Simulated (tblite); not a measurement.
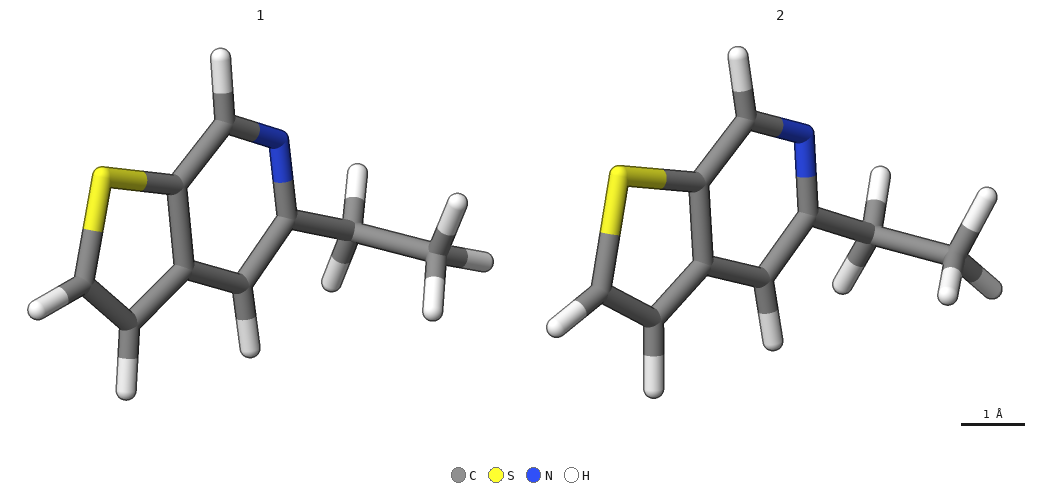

Two geometries of C$_{9}$H$_{9}$NS, drawn at one scale. One is the start of a relaxation, the other its converged end. Style: stick. Shown from a free direction.

The calculation used tblite, GFN2-xTB geometry optimisation, gas phase. 

Question: Which geometry has the lower energy?

Answer: Structure 1 is the relaxed one. The atom that moves furthest after the best rigid fit is an H atom (0.47 Å). Largest moves by element: H 0.47 Å, C 0.14 Å, N 0.13 Å, S 0.05 Å. Among the contacts that change: C–S 1.879 → 1.731 Å, C–C 1.337 → 1.426 Å, C–S 1.820 → 1.740 Å, C–H 1.127 → 1.075 Å. Among the angles between lasting bonds that change: S–C–H 126.8° → 118.3°, C–C–S 105.5° → 114.0°, C–C–C 118.8° → 112.4°. Groups turn about C–C by about 20°. After 52 geometry steps the energy has fallen by 90.0 kJ/mol. The run took 0.25 s on 2 threads of AMD EPYC 9R45 96-Core Processor (shared host).
